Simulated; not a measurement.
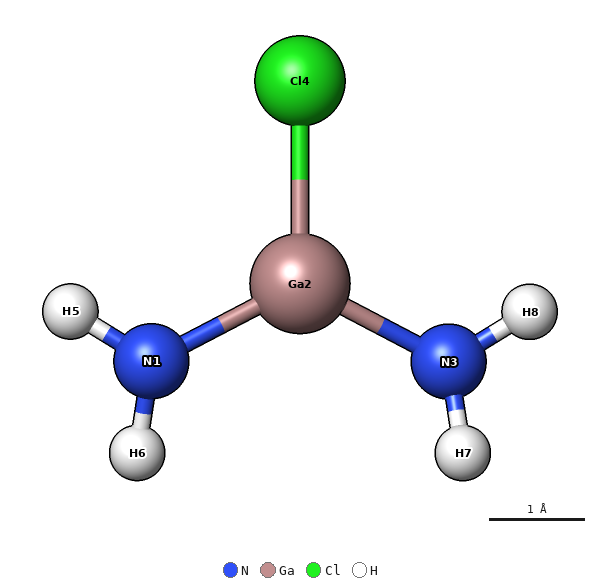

**Figure 1.** The structure as given in the input (ball-and-stick view, seen on its broad side; atoms are numbered from 1 in the order of the input). Sticks mark near contacts. Bond lengths as drawn: Cl–Ga 2.14 Å, Ga–N 1.81 Å and H–N 1.01 Å.

# GaN2H4Cl: one change and its effect

System: GaN2H4Cl.
Method of run A: RKS PBE0-D4/def2-TZVPP.

The geometry comes from this level: PBE0-D4/def2-TZVP. Text and figures count atoms from 1; the logs count them from 0 in places.

## Input, run A
```yaml
crystal:
  periodic: [false, false, false]
  atoms:
    - {symbol: N, position_ang: [-0.433986, 1.564000, -0.293304]}
    - {symbol: Ga, position_ang: [-0.264647, -0.235581, -0.294279]}
    - {symbol: N, position_ang: [0.851561, -1.192297, 0.757330]}
    - {symbol: Cl, position_ang: [-1.496965, -1.332579, -1.664366]}
    - {symbol: H, position_ang: [-1.220641, 1.991639, -0.752208]}
    - {symbol: H, position_ang: [-0.094676, 2.128623, 0.466996]}
    - {symbol: H, position_ang: [1.626453, -0.765135, 1.235929]}
    - {symbol: H, position_ang: [1.032901, -2.158660, 0.543902]}
basis:
  gaussian: {orbitals: def2-TZVPP}
hamiltonian: {xc: pbe0, dispersion: d4}
output: {orbitals: {seedname: orbitals}}
```

Launched with:
```bash
dft run in.yaml --threads 4 --pin off --events-out ev --progress --plain --max-ram 10444MiB
```

Hardware: 4 threads of Arm Neoverse V1, 23 GiB of memory available, shared host.

## Output (run A)
```
Functional definition: PBE0
  parameter a = 0.25
  parameter kappa = 0.804
  parameter beta = 0.06672455060314922
  exchange = (1 - a)*pbe_x(kappa = kappa, mu = beta*pi^2/3) + a*exact_x
  correlation = pbe_c(beta = beta)
1284 factors; their error is unknown
mean field evaluation 1: about -67922.3135 eV, gradient 8.7e1 eV
mean field evaluation 2: about -67900.6699 eV, gradient 1.3e2 eV
mean field evaluation 4: about -67935.7600 eV, gradient 5.1e0 eV
mean field evaluation 8: about -67935.8018 eV, gradient 4.4e-2 eV
mean field evaluation 16: about -67936.0265 eV, gradient 7.2e-5 eV
mean field -67936.02652252 eV, -2496.6029260098 hartree, gradient 7.2e-5 eV, S^2 0.000000; 0 other end points of the search recorded, 0 dependent functions left out
reference -67936.02655164 eV, -2496.6029270799 hartree; 33, 33 occupied and 175, 175 virtual orbitals, 1284 factors
Total energy: -67936.17054302 eV, -2496.6082186657 hartree
```

The input of run B differs as follows (lines with − go, lines with + come):
```diff
-  gaussian: {orbitals: def2-TZVPP}
+  gaussian: {orbitals: def2-SVP}
```

How does run B compare with run A?

The total energy of run B is 341.9 kcal/mol higher, which measures the change of settings and not a stability. The HOMO goes from −7.35 to −7.06 eV. The LUMO goes from −0.28 to 0.07 eV. The basis functions go from 208 to 98.

## Output (run B)
```
Functional definition: PBE0
  parameter a = 0.25
  parameter kappa = 0.804
  parameter beta = 0.06672455060314922
  exchange = (1 - a)*pbe_x(kappa = kappa, mu = beta*pi^2/3) + a*exact_x
  correlation = pbe_c(beta = beta)
973 factors; integrals over basis functions are off by at most 9.4e-4 eV
mean field evaluation 1: about -67910.1321 eV, gradient 7.5e1 eV
mean field evaluation 2: about -67894.3762 eV, gradient 1.1e2 eV
mean field evaluation 4: about -67921.0765 eV, gradient 2.9e0 eV
mean field evaluation 8: about -67921.1984 eV, gradient 1.3e-1 eV
mean field evaluation 16: about -67921.1984 eV, gradient 6.3e-5 eV
mean field -67921.19840756 eV, -2496.0580028358 hartree, gradient 6.3e-5 eV, S^2 0.000000; 0 other end points of the search recorded, 0 dependent functions left out
reference -67921.19843446 eV, -2496.0580038247 hartree; 33, 33 occupied and 65, 65 virtual orbitals, 973 factors
Total energy: -67921.34242585 eV, -2496.0632954105 hartree
```

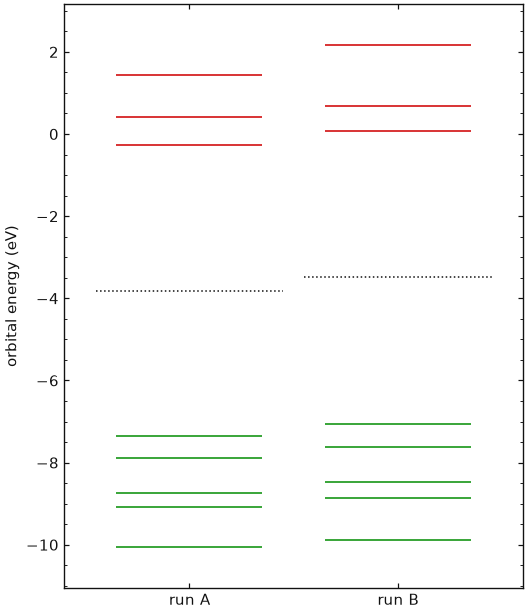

**Figure 2.** The five highest filled and three lowest empty orbital energies of the two runs; the dotted lines part filled from empty levels. The HOMO–LUMO gap is 7.07 eV in run A and 7.13 eV in run B.

## The two runs side by side

| quantity | run A | run B |
| --- | --- | --- |
| outcome | converged | converged |
| total energy (hartree) | −2496.608219 | −2496.063295 |
| HOMO (eV) | −7.35 | −7.06 |
| LUMO (eV) | −0.28 | 0.07 |
| basis functions | 208 | 98 |
| wall time (shared host) | 2.4 s | 1 s |
